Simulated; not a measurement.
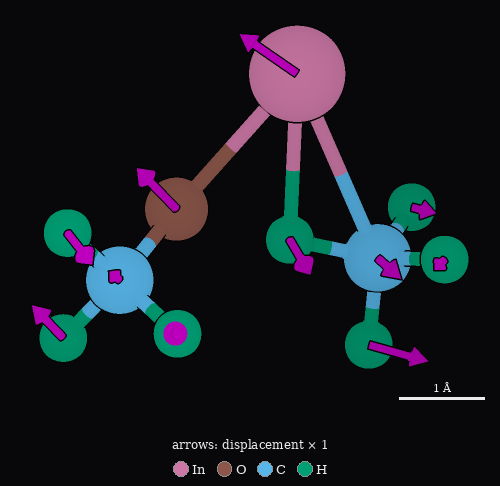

This is a relaxation of C2H7InO (started from a transition state, displaced along its imaginary mode). The starting structure is drawn; purple arrows show the displacements, at their true length. The two geometries are superimposed by the best rigid fit.

A ball-and-stick model, seen at a tilt.

Level of theory: RKS PBE0-D4/def2-TZVP. Set-up: force threshold 0.005 eV/Å; at most 200 steps.

**Describe the change and its energy.**

Over 31 accepted moves (32 points after the start) the energy falls by 103.5 kJ/mol. The largest force component goes from 2.1 to 0.0023 eV/Å. The line search rejected the trial step at point 9 of the run, counted from 0. The forces were under the threshold at step 17 (counted from 0), but the run went on from there. The In atom moves most after the best rigid fit: 0.87 Å. By element the largest moves are In 0.87 Å, O 0.85 Å, H 0.78 Å, C 0.43 Å. Among the contacts that change: H–O 1.452 → 2.813 Å, H–In 2.135 → 3.245 Å, C–In 2.648 → 3.726 Å, In–O 2.191 → 2.008 Å. Bonds break, among them: C–In (2.65 → 3.73 Å), H–In (2.14 → 3.24 Å). Among the angles between lasting bonds that change: In–O–C 130.1° → 152.0°, H–C–H 101.1° → 109.5°, H–C–H 117.7° → 109.9°.

Cost: the PBE0-D4/def2-TZVP run behind this (11 atoms in its input) took 51 s on 8 threads of Arm Neoverse V1. Command: `dft run in.yaml --threads 8 --pin off --events-out ev --progress --plain --max-ram 19148MiB`. The host was shared with other jobs. The program was a development build.
